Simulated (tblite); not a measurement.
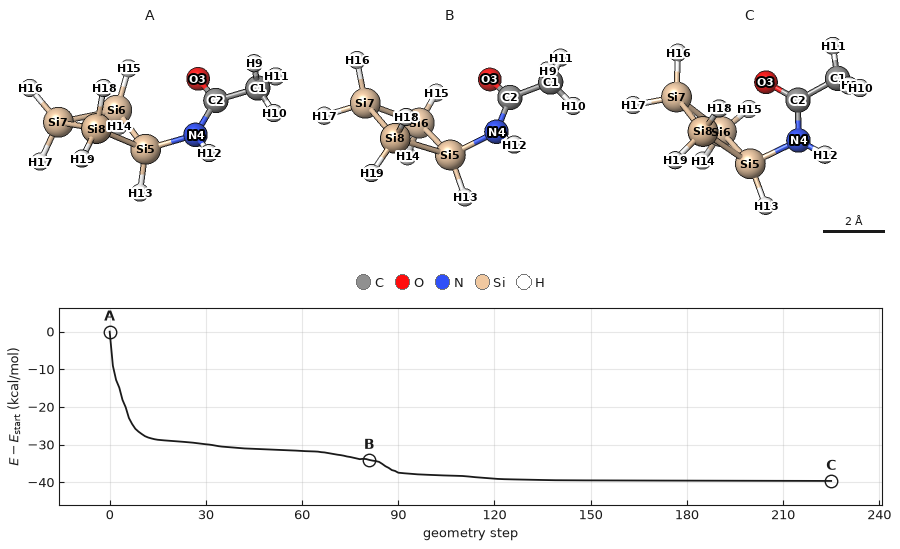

Frames of a relaxation of C$_{2}$H$_{11}$NOSi$_{4}$, marked on the history of the run. A ball-and-stick model, seen from a free direction.

These are results of GFN2-xTB geometry optimisation, gas phase in tblite 0.8.0, not measurements. 

### Describe the path.

Over 225 geometry steps the energy falls by 39.6 kcal/mol. The largest move after the best rigid fit is that of H15, 2.04 Å. By element the largest moves are H 2.04 Å, O 1.46 Å, Si 1.02 Å, C 0.75 Å, N 0.31 Å. Near-neighbour distances that change, for instance: O3–Si5 3.043 → 2.743 Å, Si5–Si6 2.229 → 2.363 Å, Si5–Si8 2.236 → 2.364 Å, C2–N4 1.427 → 1.332 Å. Bond angles that change, for instance: N4–Si5–H13 115.8° → 95.1°, Si8–Si5–H13 109.4° → 127.6°, Si6–Si5–H13 111.3° → 127.8°. Among other motions, torsion angles change about N4–Si5 by about 50°, C1–C2 by about 35°, Si6–Si7 by about 35°. From step 0 to 81: H atoms move most (1.61 Å), energy −34.1 kcal/mol. From step 81 to 225: O and H atoms move most (1.23 Å), energy −5.57 kcal/mol.

```json
{"step": "0", "E − E(0), kcal/mol": "0.00"}
{"step": "1", "E − E(0), kcal/mol": "-9.06"}
{"step": "2", "E − E(0), kcal/mol": "-12.82"}
{"step": "3", "E − E(0), kcal/mol": "-14.87"}
{"step": "4", "E − E(0), kcal/mol": "-18.11"}
{"step": "5", "E − E(0), kcal/mol": "-20.09"}
{"step": "6", "E − E(0), kcal/mol": "-22.92"}
{"step": "7", "E − E(0), kcal/mol": "-24.52"}
{"step": "8", "E − E(0), kcal/mol": "-25.78"}
{"step": "9", "E − E(0), kcal/mol": "-26.55"}
{"step": "10", "E − E(0), kcal/mol": "-27.17"}
{"step": "21", "E − E(0), kcal/mol": "-29.11"}
{"step": "33", "E − E(0), kcal/mol": "-30.26"}
{"step": "44", "E − E(0), kcal/mol": "-31.07"}
{"step": "55", "E − E(0), kcal/mol": "-31.49"}
{"step": "67", "E − E(0), kcal/mol": "-32.06"}
{"step": "78", "E − E(0), kcal/mol": "-33.85"}
{"step": "89", "E − E(0), kcal/mol": "-36.98"}
{"step": "101", "E − E(0), kcal/mol": "-38.05"}
{"step": "112", "E − E(0), kcal/mol": "-38.46"}
{"step": "123", "E − E(0), kcal/mol": "-39.16"}
{"step": "134", "E − E(0), kcal/mol": "-39.36"}
{"step": "146", "E − E(0), kcal/mol": "-39.48"}
{"step": "157", "E − E(0), kcal/mol": "-39.49"}
{"step": "168", "E − E(0), kcal/mol": "-39.52"}
{"step": "180", "E − E(0), kcal/mol": "-39.55"}
{"step": "191", "E − E(0), kcal/mol": "-39.56"}
{"step": "202", "E − E(0), kcal/mol": "-39.57"}
{"step": "214", "E − E(0), kcal/mol": "-39.62"}
{"step": "225", "E − E(0), kcal/mol": "-39.63"}
```

Time and hardware: the GFN2-xTB geometry optimisation behind this (19 atoms in its input) needed 2.1 s of wall time on one thread of Arm Neoverse V2, with a peak memory of 0.18 GiB. The host was shared, so the time is rough.
